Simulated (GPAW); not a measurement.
GaBi (honeycomb monolayer), treated twice.

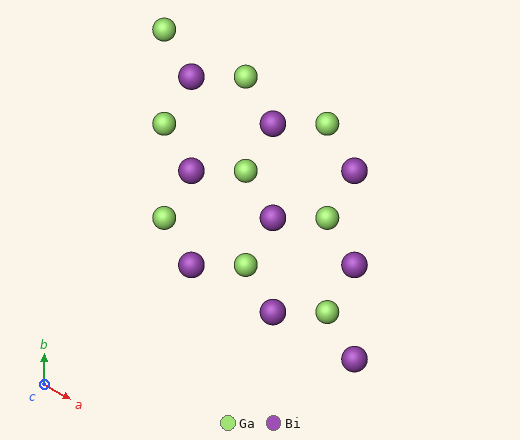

The structure (gallium green, bismuth purple). 3×3×1 cells are drawn.

The cell holds 2 atoms: 1 Ga and 1 Bi. Its edges and angles: a = 4.394 Å, b = 4.394 Å, c = 11.400 Å, α = 90.0°, β = 90.0°, γ = 120.0°. Vacuum lies along c.

```xyz
2
Lattice="4.3943 0.0000 0.0000 -2.1972 3.8056 0.0000 0.0000 0.0000 11.4000" Properties=species:S:1:pos:R:3
Ga    0.0000    2.5371    5.3221
Bi    2.1972    1.2685    6.0778
```

The structure was relaxed with LDA. The runs that relaxed it are not among those shown. Spin-orbit coupling is left out unless a run names it.

The first (GPAW, one-shot HSE06 on LDA, PAW, 6×6×1 mesh, static) moved the gap on the mesh from 0.20 eV to 0.71 eV.

What gap does the second give (GPAW, one-shot Hartree-Fock on LDA, PAW, 6×6×1 mesh, static)?

4.07 eV, that is +3.36 eV from the first. Without screening, exchange opens the gap far too much.

Wall times in the study that this comes from, which may hold more runs than are used here (GPAW, GaBi, 2 atoms, cutoff 450 eV), all on 4 MPI ranks of Arm Neoverse V1, shared host:

| run | level | k-mesh | wall time |
| --- | --- | --- | --- |
| SCF | LDA | 9×9×1 | 6.9 s |
| hybrid levels | HSE06 on LDA | 6×6×1 | 3.5 s |
| hybrid levels | Hartree-Fock on LDA | 6×6×1 | 3.6 s |

Each time is that of one step. Some steps read the files of earlier runs, which need not all be listed here.

[Paths, hosts, dates, memory and timing lines, banners, echoed tables and standing remarks are left out of the program output.]

[Logs are printed without paths, hosts, clocks, repeated set-up lines and the standing remarks that a program may print on its own settings, such as how far it seeks lower states.]

[Runs of the session that timed out or met a known fault of the program may be left out.]

[Hosts, paths, dates, database ids (printed as entryN), source tags and the programs' standing remarks are cut or masked in the printed files.]
